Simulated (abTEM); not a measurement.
# FeO along [110]: contrast against defocus

FeO, cubic, space group Fm3̄m (No. 225), with a = 4.322 Å. Simulated picture (abTEM, multislice) for a parallel beam of 300 keV electrons through 12 Å of crystal, with a spherical aberration of −8.0 µm and a 35 mrad aperture. Underfocus counts as positive. On the right, the intensity at the marked columns in five pictures at separate settings of the focus.

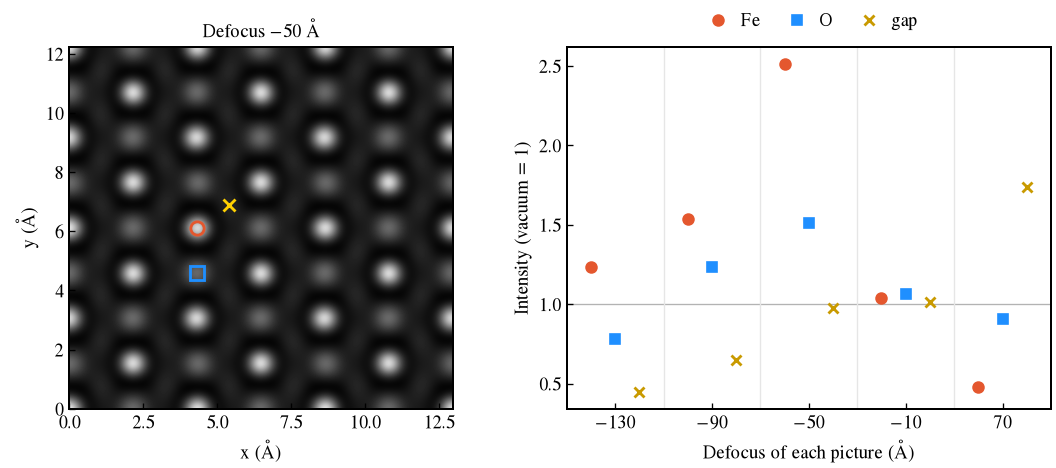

The Fe column is dark at a defocus of 70 Å (0.48 of the vacuum level) and bright at −50 Å (2.52). So a spot's brightness alone doesn't tell whether an atom sits there. In the picture shown, the darkest of these places is the gap between the columns (0.98) and the brightest the Fe column (2.52).

Cost of the run (abTEM, HRTEM image, FeO): 4.4 s of wall time on 1 thread of Arm Neoverse V1, shared host.
